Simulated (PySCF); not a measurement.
# Geometry relaxation of BH2 (charge +1)

System: BH2, charge +1.
Method: SVWN5/def2-SVP, RKS (PySCF 2.14.0).

The atoms were displaced at random from an optimised geometry. The geometry is that of the parent species in another charge or spin state. Figures and captions count atoms from 1; the log counts them from 0 in places.

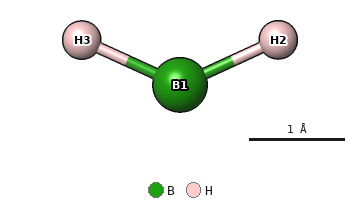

**Figure 1.** The structure as given in the input (ball-and-stick view, seen on its broad side; atoms are numbered from 1 in the order of the input).

### Input (input.py)
```python
from pyscf import gto, dft, symm
from pyscf.hessian import thermo
from pyscf.geomopt.geometric_solver import kernel as optimise

mol = gto.M(
    atom='''
B      0.449619    -0.257968     0.192149
H      0.515111     1.863671     0.527472
H     -1.028540    -1.484361    -0.775489
''',
    max_memory=1860,
    charge=1,
    verbose=3,
    unit='bohr',
    basis='def2-svp',
)

mf = dft.RKS(mol)
mf.xc = 'svwn'
mf.conv_tol = 1e-10
mf.grids.level = 4
mf = mf.newton()
converged, mol_eq = optimise(mf, maxsteps=80)
print('converged:', converged)
print(mol_eq.tostring())

mf.reset(mol_eq)
mol = mol_eq
mf.kernel()
e_final = mf.e_tot
print('E(%s) = %.9f' % ('SVWN5', e_final))
hess = mf.Hessian().kernel()
modes = thermo.harmonic_analysis(mol, hess)
thermo.dump_normal_mode(mol, modes)
symm.geom.TOLERANCE = 1e-3  # for the symmetry number
th = thermo.thermo(mf, modes['freq_au'], 298.15, 101325)
thermo.dump_thermo(mol, th)
```

Machine: 1 thread of Intel Xeon @ 3.00GHz (Skylake/Cascade Lake), 16 GiB of memory available, shared host.

Command:
```bash
OMP_NUM_THREADS=1 python input.py
```

### Output
```
#|     Arguments passed to driver run_optimizer():      |#
customengine              <pyscf.geomopt.geometric_solver.PySCFEngine object>
maxiter                   80
----------------------------------------------------------
Custom engine selected.
Bonds will be generated from interatomic distances less than 1.20 times sum of covalent radii
9 internal coordinates being used (instead of 9 Cartesians)
Internal coordinate system (atoms numbered from 1):
Distance 1-2
Distance 1-3
Angle 2-1-3
Translation-X 1-3
Translation-Y 1-3
Translation-Z 1-3
Rotation-A 1-3
Rotation-B 1-3
Rotation-C 1-3
<class 'geometric.internal.Distance'> : 2
<class 'geometric.internal.Angle'> : 1
<class 'geometric.internal.TranslationX'> : 1
<class 'geometric.internal.TranslationY'> : 1
<class 'geometric.internal.TranslationZ'> : 1
<class 'geometric.internal.RotationA'> : 1
<class 'geometric.internal.RotationB'> : 1
<class 'geometric.internal.RotationC'> : 1
> ===== Optimization Info: ====
> Job type: Energy minimization
> Maximum number of optimization cycles: 80
> Initial / maximum trust radius (Angstrom): 0.100 / 0.300
> Convergence Criteria:
> Will converge when all 5 criteria are reached:
>  |Delta-E| < 1.00e-06
>  RMS-Grad  < 3.00e-04
>  Max-Grad  < 4.50e-04
>  RMS-Disp  < 1.20e-03
>  Max-Disp  < 1.80e-03
> === End Optimization Info ===

Geometry optimization cycle 1
Cartesian coordinates (Angstrom)
 Atom        New coordinates             dX        dY        dZ
   B   0.237928  -0.136511   0.101681    0.000000  0.000000  0.000000
   H   0.272585   0.986212   0.279126    0.000000  0.000000  0.000000
   H  -0.544280  -0.785490  -0.410371    0.000000  0.000000  0.000000
converged SCF energy = -25.235033330087
--------------- SecondOrderRKS_Scanner gradients ---------------
         x                y                z
0 B     0.0167562016    -0.0100217235     0.0075846174
1 H    -0.0299719540    -0.0420973320    -0.0220578200
2 H     0.0132156835     0.0521190915     0.0144732089
----------------------------------------------
cycle 1: E = -25.2350333301  dE = -25.235  norm(grad) = 0.081831
Step    0 : Gradient = 4.725e-02/5.619e-02 (rms/max) Energy = -25.2350333301
Hessian Eigenvalues: 5.00000e-02 5.00000e-02 5.00000e-02 ... 1.60000e-01 2.97993e-01 2.98830e-01

Geometry optimization cycle 2
Cartesian coordinates (Angstrom)
 Atom        New coordinates             dX        dY        dZ
   B   0.176555  -0.097788   0.074186   -0.061373  0.038723 -0.027495
   H   0.345417   1.058338   0.328459    0.072832  0.072126  0.049332
   H  -0.555738  -0.896339  -0.432208   -0.011458 -0.110849 -0.021837
converged SCF energy = -25.2555807829258
--------------- SecondOrderRKS_Scanner gradients ---------------
         x                y                z
0 B     0.0264183612    -0.0166439706     0.0118388316
1 H    -0.0194255698    -0.0051999927    -0.0111720469
2 H    -0.0069927330     0.0218439026    -0.0006667317
----------------------------------------------
cycle 2: E = -25.2555807829  dE = -0.0205475  norm(grad) = 0.046592
Step    1 : Displace = 1.031e-01/1.138e-01 (rms/max) Trust = 1.000e-01 (=) Grad = 2.690e-02/3.339e-02 (rms/max) E (change) = -25.2555807829 (-2.055e-02) Quality = 1.088
Hessian Eigenvalues: 5.00000e-02 5.00000e-02 5.00000e-02 ... 1.03138e-01 2.98404e-01 3.62109e-01

Geometry optimization cycle 3
Cartesian coordinates (Angstrom)
 Atom        New coordinates             dX        dY        dZ
   B   0.036032  -0.008652   0.011298   -0.140523  0.089136 -0.062887
   H   0.446041   1.079581   0.385523    0.100624  0.021243  0.057064
   H  -0.515844  -1.006713  -0.426388    0.039894 -0.110374  0.005820
converged SCF energy = -25.2689662063214
--------------- SecondOrderRKS_Scanner gradients ---------------
         x                y                z
0 B     0.0080023403    -0.0051127220     0.0035759924
1 H    -0.0025377344     0.0057323639    -0.0005525994
2 H    -0.0054645774    -0.0006195847    -0.0030234274
----------------------------------------------
cycle 3: E = -25.2689662063  dE = -0.0133854  norm(grad) = 0.0134891
Step    2 : Displace = 1.406e-01/1.779e-01 (rms/max) Trust = 1.414e-01 (+) Grad = 7.788e-03/1.015e-02 (rms/max) E (change) = -25.2689662063 (-1.339e-02) Quality = 1.197
Updating Hessian using 2 steps from history
Hessian Eigenvalues: 5.00000e-02 5.00000e-02 5.00000e-02 ... 7.89818e-02 2.98404e-01 3.74134e-01

Geometry optimization cycle 4
Cartesian coordinates (Angstrom)
 Atom        New coordinates             dX        dY        dZ
   B  -0.008092   0.019362  -0.008444   -0.044124  0.028015 -0.019742
   H   0.467806   1.064909   0.395146    0.021765 -0.014672  0.009624
   H  -0.493487  -1.020057  -0.416269    0.022357 -0.013344  0.010119
converged SCF energy = -25.2698265485091
--------------- SecondOrderRKS_Scanner gradients ---------------
         x                y                z
0 B     0.0005145991    -0.0003722468     0.0002238051
1 H     0.0006766240     0.0022117219     0.0006763330
2 H    -0.0011912010    -0.0018394692    -0.0009001396
----------------------------------------------
cycle 4: E = -25.2698265485  dE = -0.000860342  norm(grad) = 0.00344576
Step    3 : Displace = 3.951e-02/5.587e-02 (rms/max) Trust = 2.000e-01 (+) Grad = 1.989e-03/2.410e-03 (rms/max) E (change) = -25.2698265485 (-8.603e-04) Quality = 1.089
Hessian Eigenvalues: 5.00000e-02 5.00000e-02 5.00000e-02 ... 7.54889e-02 2.98404e-01 3.57057e-01

Geometry optimization cycle 5
Cartesian coordinates (Angstrom)
 Atom        New coordinates             dX        dY        dZ
   B  -0.011262   0.021396  -0.009859   -0.003170  0.002034 -0.001415
   H   0.467961   1.060790   0.394651    0.000155 -0.004119 -0.000496
   H  -0.490473  -1.017972  -0.414358    0.003014  0.002086  0.001911
converged SCF energy = -25.2698513471303
--------------- SecondOrderRKS_Scanner gradients ---------------
         x                y                z
0 B    -0.0000058466    -0.0000126590    -0.0000049309
1 H     0.0002783028     0.0006034175     0.0002348130
2 H    -0.0002724562    -0.0005907585    -0.0002298820
----------------------------------------------
cycle 5: E = -25.2698513471  dE = -2.47986e-05  norm(grad) = 0.000986405
Step    4 : Displace = 4.103e-03/4.151e-03 (rms/max) Trust = 2.828e-01 (+) Grad = 5.695e-04/7.048e-04 (rms/max) E (change) = -25.2698513471 (-2.480e-05) Quality = 1.216
Hessian Eigenvalues: 5.00000e-02 5.00000e-02 5.00000e-02 ... 8.30557e-02 2.51926e-01 2.98405e-01

Geometry optimization cycle 6
Cartesian coordinates (Angstrom)
 Atom        New coordinates             dX        dY        dZ
   B  -0.011258   0.021404  -0.009856    0.000004  0.000008  0.000003
   H   0.467375   1.059525   0.394161   -0.000586 -0.001264 -0.000489
   H  -0.489890  -1.016716  -0.413872    0.000582  0.001256  0.000486
converged SCF energy = -25.2698533247577
--------------- SecondOrderRKS_Scanner gradients ---------------
         x                y                z
0 B    -0.0000002517    -0.0000005475    -0.0000002121
1 H     0.0000052030     0.0000110966     0.0000042912
2 H    -0.0000049513    -0.0000105491    -0.0000040791
----------------------------------------------
cycle 6: E = -25.2698533248  dE = -1.97763e-06  norm(grad) = 1.79295e-05
Step    5 : Displace = 1.202e-03/1.477e-03 (rms/max) Trust = 3.000e-01 (+) Grad = 1.035e-05/1.299e-05 (rms/max) E (change) = -25.2698533248 (-1.978e-06) Quality = 1.023
Hessian Eigenvalues: 4.99999e-02 5.00000e-02 5.00000e-02 ... 8.31923e-02 2.46126e-01 2.98405e-01

Geometry optimization cycle 7
Cartesian coordinates (Angstrom)
 Atom        New coordinates             dX        dY        dZ
   B  -0.011258   0.021404  -0.009855    0.000000  0.000000  0.000000
   H   0.467360   1.059503   0.394154   -0.000014 -0.000023 -0.000007
   H  -0.489876  -1.016694  -0.413865    0.000014  0.000022  0.000007
converged SCF energy = -25.2698533254088
--------------- SecondOrderRKS_Scanner gradients ---------------
         x                y                z
0 B    -0.0000000327    -0.0000000700    -0.0000000269
1 H    -0.0000000111    -0.0000002553    -0.0000001328
2 H     0.0000000438     0.0000003253     0.0000001597
----------------------------------------------
cycle 7: E = -25.2698533254  dE = -6.51138e-10  norm(grad) = 4.72152e-07
```

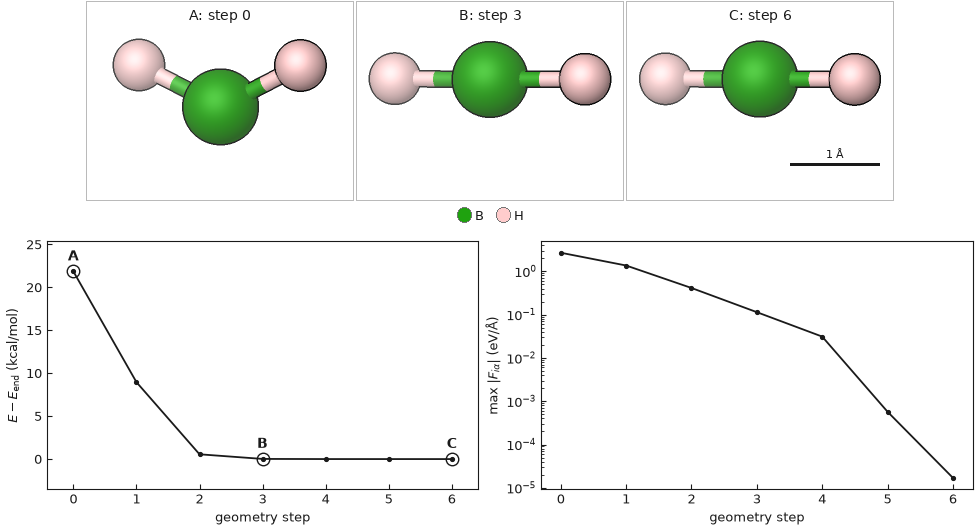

**Figure 2.** Frames of the relaxation (ball-and-stick view, seen at a tilt) above the curves, on which the letters mark them (steps are counted from 0).

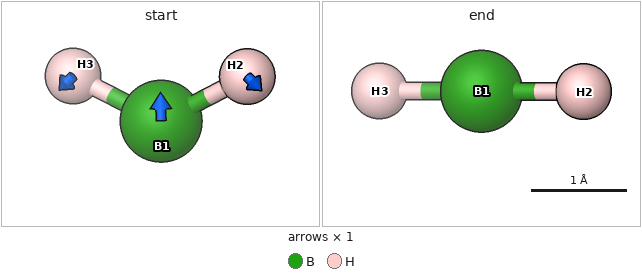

**Figure 3.** Before (left) and after (right) the relaxation, at one scale (ball-and-stick view, seen at a tilt). The blue arrows give the displacements, at true length. B1 moves most after the best rigid fit: 0.32 Å. Largest moves by element: B 0.32 Å, H 0.24 Å. Among the contacts that change: B1–H2 1.137 → 1.212 Å. Among the angles that change: H2–B1–H3 130.9° → 180.0°. Over 6 geometry steps the energy falls by 21.8 kcal/mol. Largest force component: 2.7 eV/Å at the start, under 0.0001 eV/Å at the end. (Atoms are counted from 1 in the order of the input.)

```
Step    6 : Displace = 2.224e-05/2.743e-05 (rms/max) Trust = 3.000e-01 (=) Grad = 2.726e-07/3.651e-07 (rms/max) E (change) = -25.2698533254 (-6.511e-10) Quality = 0.997
Hessian Eigenvalues: 4.99999e-02 5.00000e-02 5.00000e-02 ... 8.31923e-02 2.46126e-01 2.98405e-01
Converged! =D

converged: True
B          -0.01125796        0.02140449       -0.00985543
H           0.46736016        1.05950271        0.39415404
H          -0.48987601       -1.01669359       -0.41386485
converged SCF energy = -25.2698533254118
E(SVWN5) = -25.269853325
Mode                                 0                   1                   2
Irrep
Freq [cm^-1]                      945.9531            945.9577           2544.5824
Reduced mass [au]                   1.1755              1.1755              1.0080
Force const [Dyne/A]                0.6198              0.6198              3.8454
Char temp [K]                    1361.0159           1361.0225           3661.0876
Normal mode                   x     y     z       x     y     z       x     y     z
       0   B                 0.11 -0.06  0.02   -0.03 -0.03  0.11    0.00  0.00  0.00
       1   H                -0.57  0.30 -0.09    0.17  0.15 -0.60   -0.28 -0.60 -0.23
       2   H                -0.57  0.30 -0.09    0.17  0.15 -0.60    0.28  0.60  0.23
Mode                                 3
Irrep
Freq [cm^-1]                     2841.8522
Reduced mass [au]                   1.1755
Force const [Dyne/A]                5.5936
Char temp [K]                    4088.7926
Normal mode                   x     y     z
       0   B                 0.05  0.10  0.04
       1   H                -0.26 -0.55 -0.22
       2   H                -0.26 -0.55 -0.22
temperature 298.1500 [K]
pressure 101325.00 [Pa]
Rotational constants [GHz] inf 170.53954 170.53954
Symmetry number 2
Zero-point energy (ZPE) 0.01658 [Eh]   43534.174 [J/mol]
                           tot       elec      trans        rot        vib
Entropy [J/mol/K]       173.985      0.000    140.567     32.445      0.973
Cv [J/mol/K]             24.478      0.000     12.472      8.314      3.691
Cp [J/mol/K]             32.792      0.000     20.786      8.314      3.691
Internal energy [J/mol]                      3718.434   2478.956  43772.459
Internal energy [Eh]   -25.25082  -25.26985
Enthalpy [J/mol]                             6197.391   2478.956  43772.459
Enthalpy [Eh]          -25.24988
Gibbs free energy [J/mol]                  -35712.666  -7194.412  43482.271
Gibbs free energy [Eh] -25.26963
```

### Trajectory as extended XYZ (Å, eV, eV/Å), 7 frames, from step=0 to step=6
```
3
Properties=species:S:1:pos:R:3:forces:R:3 step=0 energy=-686.68024
B     0.2379   -0.1365    0.1017   -0.8616   0.5153  -0.3900
H     0.2726    0.9862    0.2791    1.5412   2.1647   1.1343
H    -0.5443   -0.7855   -0.4104   -0.6796  -2.6801  -0.7442
3
Properties=species:S:1:pos:R:3:forces:R:3 step=1 energy=-687.23936
B     0.1766   -0.0978    0.0742   -1.3585   0.8559  -0.6088
H     0.3454    1.0583    0.3285    0.9989   0.2674   0.5745
H    -0.5557   -0.8963   -0.4322    0.3596  -1.1233   0.0343
3
Properties=species:S:1:pos:R:3:forces:R:3 step=2 energy=-687.60360
B     0.0360   -0.0087    0.0113   -0.4115   0.2629  -0.1839
H     0.4460    1.0796    0.3855    0.1305  -0.2948   0.0284
H    -0.5158   -1.0067   -0.4264    0.2810   0.0319   0.1555
3
Properties=species:S:1:pos:R:3:forces:R:3 step=3 energy=-687.62701
B    -0.0081    0.0194   -0.0084   -0.0265   0.0191  -0.0115
H     0.4678    1.0649    0.3951   -0.0348  -0.1137  -0.0348
H    -0.4935   -1.0201   -0.4163    0.0613   0.0946   0.0463
3
Properties=species:S:1:pos:R:3:forces:R:3 step=4 energy=-687.62769
B    -0.0113    0.0214   -0.0099    0.0003   0.0007   0.0003
H     0.4680    1.0608    0.3947   -0.0143  -0.0310  -0.0121
H    -0.4905   -1.0180   -0.4144    0.0140   0.0304   0.0118
3
Properties=species:S:1:pos:R:3:forces:R:3 step=5 energy=-687.62774
B    -0.0113    0.0214   -0.0099    0.0000   0.0000   0.0000
H     0.4674    1.0595    0.3942   -0.0003  -0.0006  -0.0002
H    -0.4899   -1.0167   -0.4139    0.0003   0.0005   0.0002
3
Properties=species:S:1:pos:R:3:forces:R:3 step=6 energy=-687.62774
B    -0.0113    0.0214   -0.0099    0.0000   0.0000   0.0000
H     0.4674    1.0595    0.3942    0.0000   0.0000   0.0000
H    -0.4899   -1.0167   -0.4139    0.0000   0.0000   0.0000
```

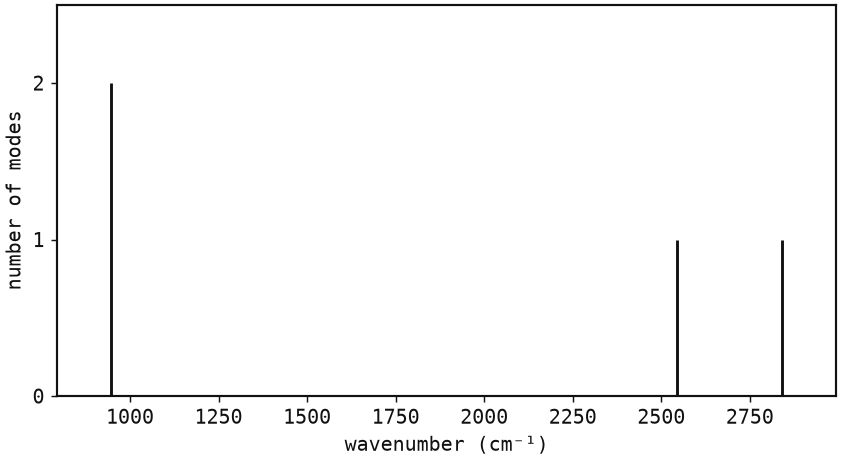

**Figure 4.** Harmonic vibrational wavenumbers from the force constants; neighbouring modes closer than 9 cm⁻¹ are counted in one stick. 4 modes from 946 to 2842 cm⁻¹, none imaginary.

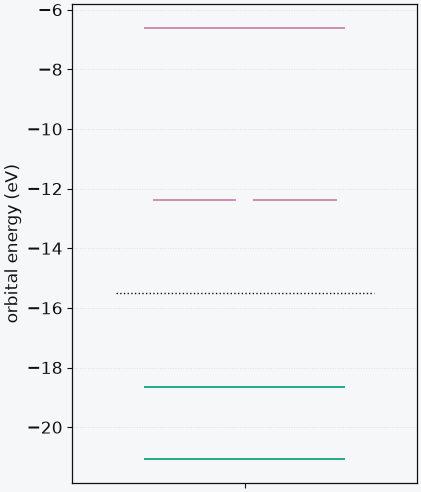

**Figure 5.** Orbital energies near the frontier; the dotted line parts filled from empty levels, and levels within 0.02 eV of each other stand side by side. Highest filled −18.65 eV, lowest empty −12.38 eV, 6.27 eV apart.

### Key numbers

| quantity | value |
| --- | --- |
| outcome | converged |
| total energy | −25.269853 hartree |
| basis functions | 24 |
| HOMO | −18.65 eV |
| LUMO | −12.38 eV |
| zero-point energy | 0.016581 hartree |
| wavenumbers, lowest and highest | 946 and 2842 cm⁻¹ |
| wall time | 15 s |
| peak memory | 0.27 GiB |

### Remarks

The record of the run, not the program, notes: dipole of an ion depends on the origin.
